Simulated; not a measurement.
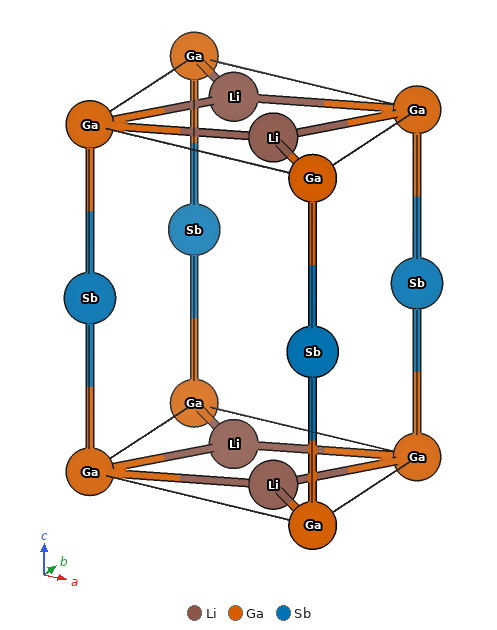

A ball-and-stick rendering, viewed slightly off an axis. The frame is the conventional unit cell; atoms at its boundary are shown with their periodic copies. Cell: a = 4.84 Å, b = 4.84 Å, c = 5.15 Å, α = 90.00°, β = 90.00°, γ = 120.00°.

Origin of the cell: a random cell made by a generator, so it need not be a real form of the compound. Earlier steps of the study may have refined or changed the cell and positions. A calculation with the program used it as input.

State composition, symmetry and coordination.

It has the composition Li₂GaSb. It belongs to space group P6/mmm (No. 191) and has a primitive hexagonal lattice. The cell holds 4 atoms (2 Li, 1 Ga, 1 Sb), Z = 1. About every Ga there are six Li and two Sb (about 2.8 Å to Li, 2.6 Å to Sb). About every Sb there are two Ga in a linear arrangement at about 2.6 Å. With all bonds counted the structure is a three-dimensional framework. Leaving out the bonds to Li, what remains is GaSb chains along [001].

The calculation: unnamed code, DFT PBE, scalar-relativistic, plane waves, PAW, with a cutoff energy of 420 eV, a 12×12×10 sampling of the Brillouin zone, Gaussian smearing of 0.1 eV, no spin polarisation.

How large a gap does the method give, if there is one?

A metal: bands cross the Fermi level.

What are the atomic charges by Bader's partition?

Li +0.84 e; Ga -1.28 e; Sb -0.41 e.

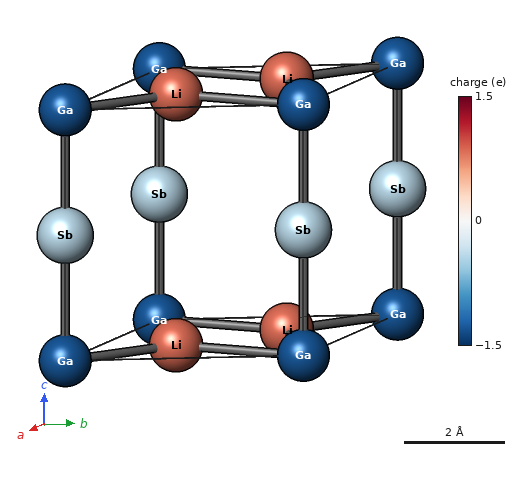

The atoms coloured by those charges. The run's cell of 4 atoms is drawn.

Is this an equilibrium geometry for the method given?

Yes. All forces vanish to within 0.01 eV/Å. The pressure is 0.0 GPa, close to zero.

The PBE single point behind this (4 atoms in its input) took 81 s of wall time on one thread of Arm Neoverse V1, with a peak memory of 0.61 GiB. Launch command: `dft run input.yaml --threads 1 --pin off --max-ram 2048MiB --backend cpu --events-out ev --progress --plain --runs-dir out`. The host was shared, so the time is rough. The program was a development build.
